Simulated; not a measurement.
**H₆OSSi₃: density, localisation and related maps**

```xyz
11

O    -1.8004    1.9179    0.6941
Si   -0.3004    1.3471    0.2489
Si    0.4100   -0.7625    1.0492
Si    0.7782   -1.1541   -1.2448
S    -0.2362    0.6900   -1.8404
H    -2.5507    1.3214    0.5798
H     0.6054    2.4983    0.4910
H     1.5594   -0.8590    1.9966
H    -0.7325   -1.5727    1.5724
H     0.1222   -2.3406   -1.8661
H     2.2106   -1.1429   -1.6601
```

The calculation used an electronic-structure code, RKS B3LYP-D4/def2-SVP.

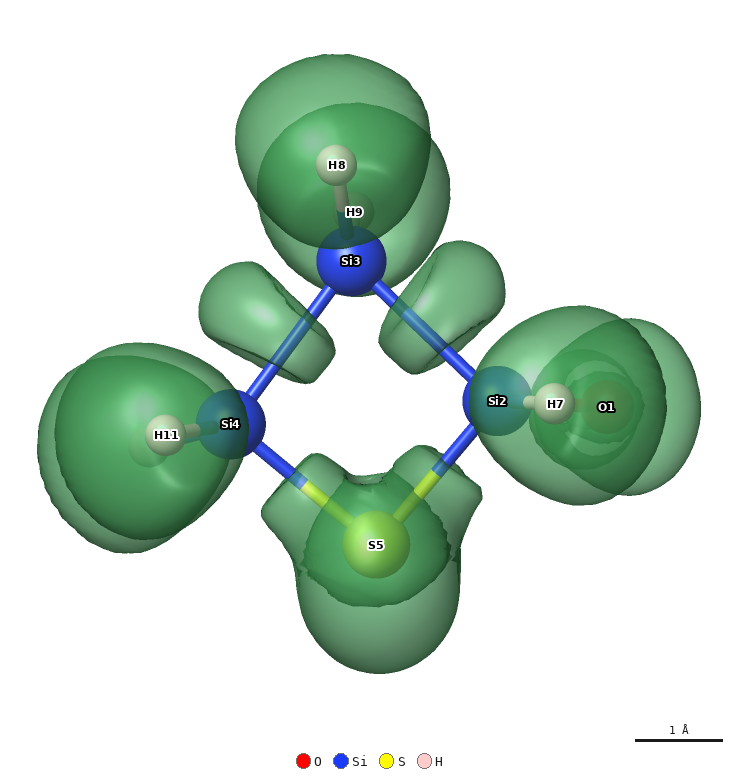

Figure 1. Isosurface of the electron localisation function at 0.75 (green), seen at a tilt. Core shells and regions of very low density are left out.

Question: Describe the localisation domains.

Answer: At this value the surface marks out two regions between bonded Si–Si atoms (shared pairs), five regions around hydrogen nuclei, one region on S in which the atom's valence shell and bonds are merged and one joined region spread over several atoms (H, O), in which their bonds and any lone pairs are merged.


Si–O (1.67 Å): the ELF peaks at about 0.90 between the atoms: a polar covalent bond. Si–S (2.19 Å): the ELF peaks at about 0.90 between the atoms (a covalent bond).

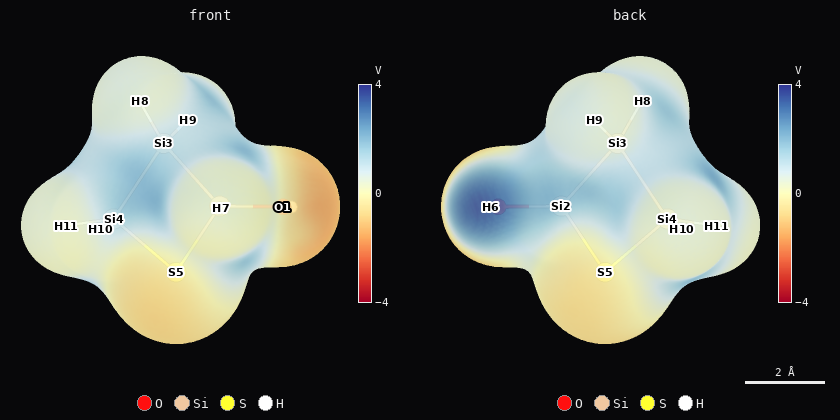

Figure 2. The molecular electrostatic potential painted on the density surface at 0.004 e/bohr³, seen from the front and from behind; the colour scale runs from red (negative) to blue (positive).

Question: Which sites attract a positive test charge, and which a negative one?

Answer: A positive charge is drawn to the negative regions and a negative charge to the positive ones. The most negative region (about −1.5 V, or −35 kcal/mol for a unit charge) lies over O1, the most positive (about +3.4 V, or +78 kcal/mol for a unit charge) over H6. O1 is a likely acceptor of a hydrogen bond.

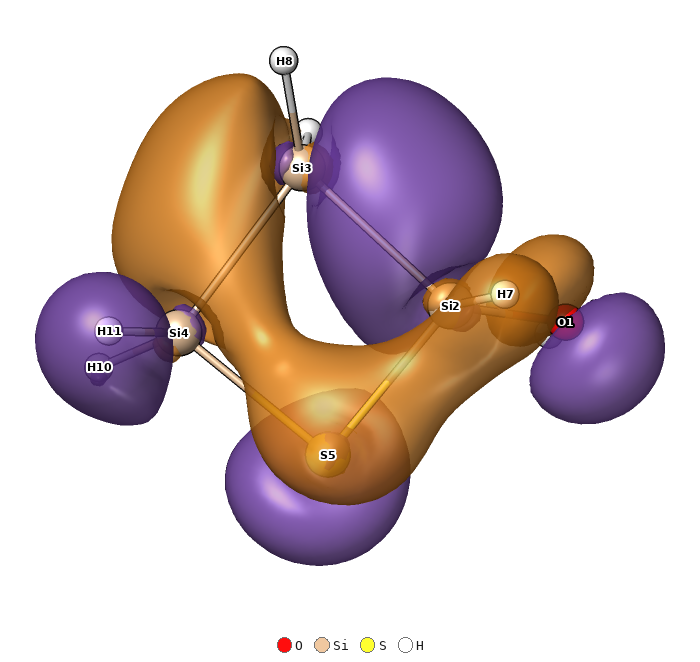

Figure 3. The HOMO−1 at ±0.08 Å⁻³ᐟ² (orange and purple are the two phases), seen at a tilt.

Question: Describe this orbital and give its energy.

Answer: It lies mainly on Si3 (about 30 %), Si2 (about 20 %), S5 (about 15 %), Si4 (about 15 %) and O1 (about 15 %). Its energy is −7.46 eV.

Time and hardware: the B3LYP-D4/def2-SVP relaxation behind this (11 atoms in its input) took 49 s of wall time on 2 threads of Arm Neoverse V1, with a peak memory of 0.29 GiB. The command was `dft run input.yaml --threads 2 --pin off --max-ram 3072MiB --backend cpu --events-out ev --progress --plain --runs-dir out`. The host was shared, so the time is rough. The program was a development build.
